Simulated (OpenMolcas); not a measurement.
# HF (hydrogen fluoride): a chain of runs

We compute a series of 9 runs (HF/pcseg-0, CASSCF(8,5)/pcseg-0, CASPT2(8,5)/pcseg-0, CASPT2[IPEA 0](8,5)/pcseg-0, SC-NEVPT2(8,5)/pcseg-0, PC-NEVPT2(8,5)/pcseg-0, MC-PDFT[tPBE](8,5)/pcseg-0, MRCI(8,5)/pcseg-0, and more) of HF (hydrogen fluoride). 

The calculation is run with OpenMolcas 26.06.

## Step 1: The structure to begin with

HF has 2 atoms, charge 0, and is taken as a singlet. As SMILES, `F`. The F1–H2 distance was set to 2.300 Å, away from the relaxed value.

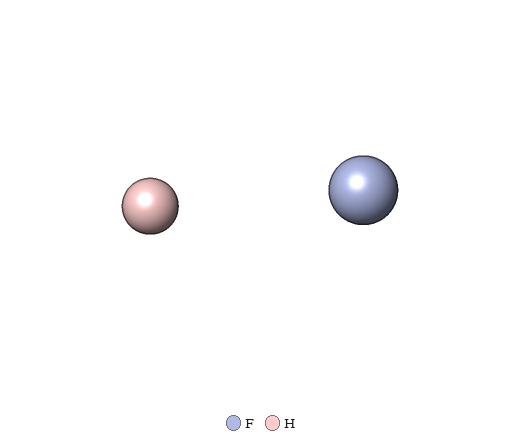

Viewed from a chosen angle; fluorine light blue, hydrogen pink.

## Step 2: A single-point energy at HF/pcseg-0 (run 1)

struct.xyz reads:

```xyz
2

F     -1.559998     0.578399    -0.785599
H      0.390000    -0.144600     0.196400
```

step1.input reads:

```
&gateway
 baslib = $CurrDir
 coord = struct.xyz
 basis = pcseg-0
 group = NoSym

&seward

&scf
 prorbitals = 1 1
```

The basis set pcseg-0 is read from a file made from the Basis Set Exchange's data (not shown).

Started as:

```bash
$ export MOLCAS_MEM=1860
$ pymolcas step1.input > step1.log
```

Standard output:

```text
--- Start Module: gateway ---
[...]
--- Stop Module: gateway /rc=_RC_ALL_IS_WELL_ ---
--- Start Module: seward ---
[...]
      Basis functions           11
--- Stop Module: seward /rc=_RC_ALL_IS_WELL_ ---
--- Start Module: scf ---
[...]
       Convergence after  10 Iterations
[...]
::    Total SCF energy                                -99.4191642795
[...]
      Total spin, S                                     0.0000000000
[...]
      Total electronic charge=   10.000000
      Total            charge=   -0.000000
[...]
      Dipole Moment (debye):
      Origin of the operator (angstrom)=   -1.4618    0.5420   -0.7361
                   X=  2.9325E+00               Y= -1.0873E+00               Z=  1.4768E+00           Total=  3.4587E+00
      Quadrupole Moment (debye*angstrom):
[...]
--- Stop Module: scf /rc=_RC_ALL_IS_WELL_ ---
[...]
```

Wall time 1.5 s (1 thread of Intel Xeon Platinum 8488C (Sapphire Rapids), shared host); peak memory 0.37 GiB.

## Step 3: The energy at CASSCF(8,5)/pcseg-0 (run 2)

struct.xyz is that of step 2.

step2.input reads:

```
&gateway
 baslib = $CurrDir
 coord = struct.xyz
 basis = pcseg-0
 group = NoSym

&seward

&rasscf
 fileorb = $CurrDir/step1.ScfOrb
 spin = 1
 nactel = 8 0 0
 inactive = 1
 ras2 = 5
 orblisting = Nothing
```

The basis set pcseg-0 is read from a file made from the Basis Set Exchange's data (not shown).

Started as:

```bash
$ export MOLCAS_MEM=1860
$ pymolcas step2.input > step2.log
```

Standard output:

```text
--- Start Module: gateway ---
[...]
--- Stop Module: gateway /rc=_RC_ALL_IS_WELL_ ---
--- Start Module: seward ---
[...]
      Basis functions           11
--- Stop Module: seward /rc=_RC_ALL_IS_WELL_ ---
--- Start Module: rasscf ---
[...]
      Number of active orbitals                  5
[...]
      Spin quantum number                      0.0
[...]
      Active orbitals                            5
[...]
      Number of CSFs                            15
[...]
      Number of root(s) required                 1
[...]
      Convergence after  8 iterations
[...]
      printout of CI-coefficients larger than  0.05 for root  1
      energy=     -99.587533
      conf/sym  11111     Coeff  Weight
             1  22220  -0.81275 0.66056
             4  22202   0.58254 0.33936
      Natural orbitals and occupation numbers for root  1
      sym 1:   1.999919   1.999954   1.999954   1.321288   0.678885
      ************************************************************************************************************************
      *                                                    Final results                                                     *
[...]
::    RASSCF root number  1 Total energy:    -99.58753329
[...]
      Total electronic charge=   10.000000
      Total            charge=   -0.000000
[...]
      Dipole Moment (debye):
      Origin of the operator (angstrom)=   -1.4618    0.5420   -0.7361
                   X=  1.4863E-01               Y= -5.5107E-02               Z=  7.4847E-02           Total=  1.7530E-01
      Quadrupole Moment (debye*angstrom):
[...]
--- Stop Module: rasscf /rc=_RC_ALL_IS_WELL_ ---
[...]
```

Wall time 1.6 s (1 thread of Intel Xeon Platinum 8488C (Sapphire Rapids), shared host); peak memory 0.37 GiB.

Runs 3 to 8 aren't shown in full; the table further down has their settings and results.

## Step 4: A single-point energy at MRACPF(8,5)/pcseg-0 (run 9)

struct.xyz is that of step 3.

step9.inp reads:

```
* FH MR-ACPF

&GATEWAY
 BasLib=$CurrDir
 Coord=struct.xyz
 Basis=pcseg-0
 Group=NoSym

&SEWARD

&RASSCF
 FileOrb=$CurrDir/step2.RasOrb
 Spin=1
 Nactel=8 0 0
 Inactive=1
 Ras2=5
 OrbListing=Nothing

&MOTRA
 LumOrb
 Frozen=1

&GUGA
 Electrons=8
 Spin=1
 Inactive=0
 Active=5
 CIAll=1

&MRCI
 ACPF
```

The basis set pcseg-0 is read from a file made from the Basis Set Exchange's data (not shown).

Started as:

```bash
$ export MOLCAS_MEM=1860
$ pymolcas step9.inp > step9.log
```

Standard output:

```text
--- Start Module: gateway ---
[...]
--- Stop Module: gateway /rc=_RC_ALL_IS_WELL_ ---
[...]
      Basis functions           11
[...]
      Number of active orbitals                  5
[...]
      Spin quantum number                      0.0
[...]
      Active orbitals                            5
[...]
      Number of CSFs                            15
[...]
      Number of root(s) required                 1
[...]
      Convergence after  4 iterations
[...]
      printout of CI-coefficients larger than  0.05 for root  1
      energy=     -99.587533
      conf/sym  11111     Coeff  Weight
             1  22220  -0.81275 0.66056
             4  22202   0.58254 0.33936
      Natural orbitals and occupation numbers for root  1
      sym 1:   1.999919   1.999954   1.999954   1.321288   0.678885
      ************************************************************************************************************************
      *                                                    Final results                                                     *
[...]
::    RASSCF root number  1 Total energy:    -99.58753329
[...]
      Dipole Moment (debye):
      Origin of the operator (angstrom)=   -1.4618    0.5420   -0.7361
                   X=  1.4863E-01               Y= -5.5107E-02               Z=  7.4848E-02           Total=  1.7530E-01
      Quadrupole Moment (debye*angstrom):
[...]
--- Start Module: guga ---
[...]
--- Stop Module: guga /rc=_RC_ALL_IS_WELL_ ---
--- Start Module: mrci ---
[...]
       USE THE DEFAULT ACPF G-VALUE GFAC=  0.25000000000000000
[...]
    MR ACPF CALCULATION.
[...]
            REFERENCE CI ENERGY:   -99.58753329
[...]
        ACPF CORRELATION ENERGY:    -0.09061699
                    ACPF ENERGY:   -99.67815028
[...]
      Total electronic charge=   10.000000
      Total            charge=   -0.000000
[...]
  ACPF State   1     Total energy:    -99.67815028
[...]
```

Run time: 1.7 s. Hardware: 1 thread of Intel Xeon Platinum 8488C (Sapphire Rapids), shared host; peak memory 0.37 GiB.

## Step 5: Overview of the runs

```csv
run,level,active rule,inactive,energy (Eh),dipole moment (D) of the reference,wall time
1,HF/pcseg-0,–,–,-99.419164,3.46,1.5 s
2,"CASSCF(8,5)/pcseg-0",full valence,1,-99.587533,0.18,1.6 s
3,"CASPT2(8,5)/pcseg-0",full valence,1,-99.674238,0.18,1.6 s
4,"CASPT2[IPEA 0](8,5)/pcseg-0",full valence,1,-99.674889,0.18,1.6 s
5,"SC-NEVPT2(8,5)/pcseg-0",full valence,1,-99.661592,0.18,1.6 s
6,"PC-NEVPT2(8,5)/pcseg-0",full valence,1,-99.661883,0.18,1.6 s
7,"MC-PDFT[tPBE](8,5)/pcseg-0",full valence,1,-99.842812,0.18,1.8 s
8,"MRCI(8,5)/pcseg-0",full valence,1,-99.676974,0.18,1.7 s
9,"MRACPF(8,5)/pcseg-0",full valence,1,-99.678150,0.18,1.7 s
```

## Step 6: Summary of results

| quantity | value |
| --- | --- |
| run 9, MRACPF(8,5)/pcseg-0: total energy | -99.67815 Eh |
| run 9, MRACPF(8,5)/pcseg-0: dipole moment (CASSCF density) | 0.18 D |

What this shows: Below the HF energy at the same shape and in the same basis (pcseg-0): CASSCF(8,5) -168.4 mEh; CASPT2(8,5) -255.1 mEh; CASPT2[IPEA 0](8,5) -255.7 mEh; SC-NEVPT2(8,5) -242.4 mEh; PC-NEVPT2(8,5) -242.7 mEh; MRCI(8,5) -257.8 mEh. Active-space methods hold only the correlation inside their space unless a perturbation or CI step follows. In run 1 a closed-shell determinant meets a far-stretched bond, which it describes badly. All runs together took 15 s, the longest 1.8 s.
